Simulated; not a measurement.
GaAs

Input file:

```
crystal:
  lattice:
    - [0.0, 2.81943375, 2.8406325]
    - [2.81943375, 0.0, 2.8406325]
    - [2.81943375, 2.81943375, 0.0]
  atoms:
    - { symbol: Ga, position: [0.0, 0.0, 0.0] }
    - { symbol: As, position: [0.25, 0.25, 0.25] }
scf:
  occupations: { method: gaussian, width: 0.01 }
  n_extra_bands: 8
output:
  eigenvalues: true
  eigenstates:
    kpoints: [[0, 0, 0], [0.5, 0.5, 0.5], [0.5, 0.5, 0]]
    e_range: [-5, 5]
  write_density: true
  write_potential: true
  elf: true
  volumetric_format: npy
hamiltonian:
  xc: pbe
  pseudopotentials: { kind: paw_fr }
kpoints:
  mp_grid: { grid: [8, 8, 8] }
magnetization:
  noncollinear: true
  spin_orbit: true
```

Command:

```sh
dft run input.yaml --threads 4 --pin off --max-ram 6144MiB --backend cpu --events-out ev --progress --plain --runs-dir out
```

Below, planes, directions and counts refer to the conventional cell (a = 3.99 Å, b = 3.99 Å, c = 5.68 Å, α = 90.00°, β = 90.00°, γ = 90.00°).

Space group I-4m2; a generated structure, not necessarily the stable one.

These are results of an electronic-structure code, DFT PBE, spin-orbit coupling, plane waves, PAW, not measurements.

The density is the valence pseudo-density of a PAW calculation; it isn't the true density close to the nuclei.

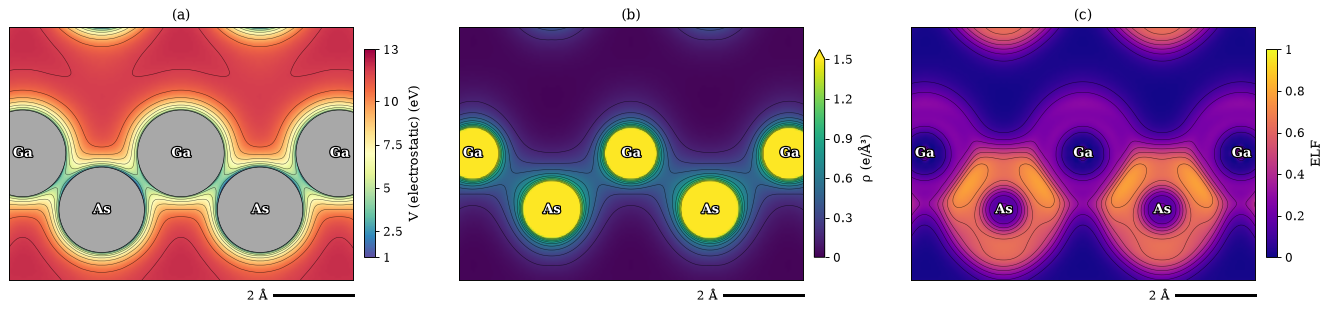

Figure 1. (a) electrostatic potential energy of an electron; (b) valence pseudo-density; (c) ELF on the (100) plane of the conventional cell. Grey discs cover the atomic cores in the potential map.

**Describe what can be read from this map.**

The section cuts through Ga and As sites.
Ga–As (2.45 Å): the density is about 0.5 e/Å³ at the midpoint; the ELF peaks at about 0.80 between the atoms, as expected for a shared electron pair.
Between the atoms the lowest density in this plane is 0.02 e/Å³.
The features right at Ga lie inside the PAW spheres, where the map follows smoothed inner orbitals and isn't to be read closely.
Outside the cores the potential energy rises away from the atoms and is highest about 2.4 Å from the nearest atoms; its zero is arbitrary.

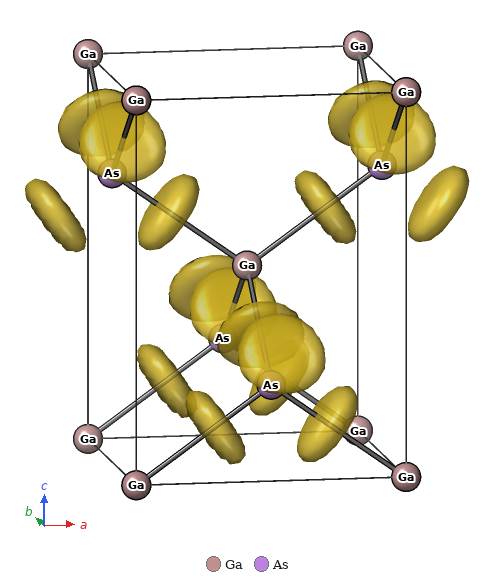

Figure 2. Isosurface of the ELF at 0.7 (yellow), seen slightly off an axis. Core shells and regions of very low density are left out. Sticks mark near contacts.

**What do the ELF domains correspond to?**

The ELF exceeds this value in eight regions between bonded As–Ga atoms (shared pairs), counted in one cell of 4 atoms. Any copies at cell faces, edges or corners count once.

**Metal or insulator at this level of theory?**

It is gapped, with a Kohn–Sham gap of 0.40 eV on the k-point mesh (the band edges may lie off the mesh, which would make the gap smaller).

Cost: the PBE single point with spin-orbit coupling behind this (2 atoms in its input) took 14 s of wall time on 4 threads of Arm Neoverse N1, with a peak memory of 0.59 GiB. The host was shared, so the time is rough. The program was a development build.
